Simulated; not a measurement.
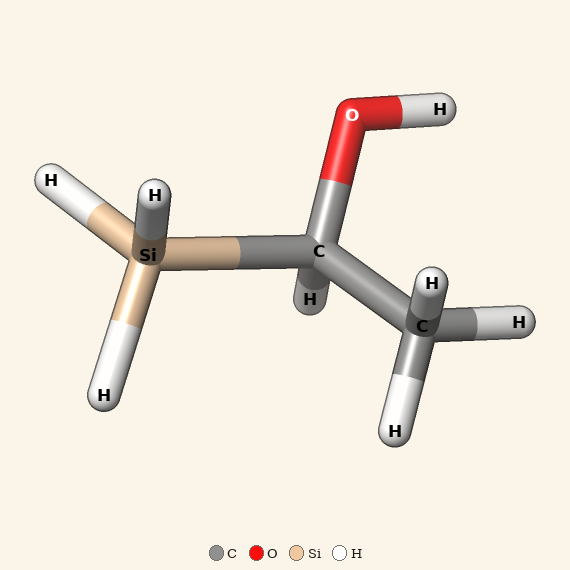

The picture shows the input geometry.

Input file:

```yaml
crystal:
  periodic: [false, false, false]
  atoms:
    - {symbol: C, position_ang: [-0.963288, 0.976162, 0.028906]}
    - {symbol: C, position_ang: [-0.155255, -0.233335, 0.464444]}
    - {symbol: O, position_ang: [0.706627, 0.067788, 1.555433]}
    - {symbol: Si, position_ang: [0.959619, -0.900274, -0.916776]}
    - {symbol: H, position_ang: [-1.623672, 0.731001, -0.807091]}
    - {symbol: H, position_ang: [-1.593782, 1.338588, 0.849183]}
    - {symbol: H, position_ang: [-0.307433, 1.794699, -0.277772]}
    - {symbol: H, position_ang: [-0.850278, -1.041350, 0.743732]}
    - {symbol: H, position_ang: [0.176835, 0.434479, 2.269917]}
    - {symbol: H, position_ang: [1.894579, 0.163815, -1.367609]}
    - {symbol: H, position_ang: [0.102818, -1.308580, -2.064243]}
    - {symbol: H, position_ang: [1.730231, -2.078295, -0.444223]}
basis:
  gaussian: {orbitals: def2-SVP}
hamiltonian: {xc: {name: BLYP}, dispersion: d3bjatm}
md: {timestep: 2 fs, n_steps: 30, ensemble: nvt_langevin, temperature: 1500, initial_velocities: maxwell_boltzmann, friction: 0.01, seed: 275}
```

It was started with:

```sh
dft run in.yaml --threads 4 --pin off --events-out ev --progress --plain --max-ram 10444MiB
```

What the program printed (its end):

```
mean field -12119.40642666 eV, -445.3799713511 hartree, gradient 1.2e-5 eV, S^2 0.000000; 1 other end points of the search recorded, 0 dependent functions left out
the calculation of the forces begins
reference -12119.40675498 eV, -445.3799834167 hartree; 21, 21 occupied and 79, 79 virtual orbitals, 1119 factors
md step    30: t =    60.00 fs  T =   928.5 K  F+E_penalty+E_count = -12119.89022309 eV  E_kin = 1.440220 eV  (28 SCF iters, 5 dispersion substeps)
Total energy: -12119.89055141 eV, -445.3977626076 hartree
Atom 0 at    -0.886855     0.818167     0.241364 Å, force    -2.164197    -1.335243     0.006338 eV/Å
Atom 1 at     0.061803    -0.350611     0.385935 Å, force    -3.713721    -0.916657     2.318205 eV/Å
Atom 2 at     0.681775    -0.130869     1.696984 Å, force     2.854189     2.342708    -3.505462 eV/Å
Atom 3 at     1.419071    -0.795414    -0.713046 Å, force     2.405502    -0.164564    -0.057208 eV/Å
Atom 4 at    -1.478335     0.784512    -0.745451 Å, force     0.723638     0.424697     0.913057 eV/Å
Atom 5 at    -1.650554     0.564923     1.104714 Å, force     0.933856     1.350560    -1.300181 eV/Å
Atom 6 at    -0.265676     1.683420     0.425873 Å, force    -0.230680     1.200862    -0.025353 eV/Å
Atom 7 at    -0.724573    -1.207163     0.519112 Å, force     1.494758     0.258537    -0.561621 eV/Å
Atom 8 at     0.237055    -0.571653     2.343949 Å, force    -2.408066    -2.379457     3.101023 eV/Å
Atom 9 at     2.248308     0.328371    -1.211432 Å, force     0.129560     0.586690     0.285156 eV/Å
Atom 10 at     1.426591    -1.574001    -1.921383 Å, force    -0.843791    -0.887752    -0.996352 eV/Å
Atom 11 at     2.077787    -1.558151     0.366024 Å, force     0.818952    -0.480380    -0.177601 eV/Å
Dipole moment:    -0.411707    -0.139348     0.057330 e Å
```

The calculation finished and met its thresholds.

The calculation behind this (12 atoms in its input) took 29 s of wall time on 4 threads of Intel Xeon Platinum 8259CL. The host was shared, so the time is rough. The program was a development build.
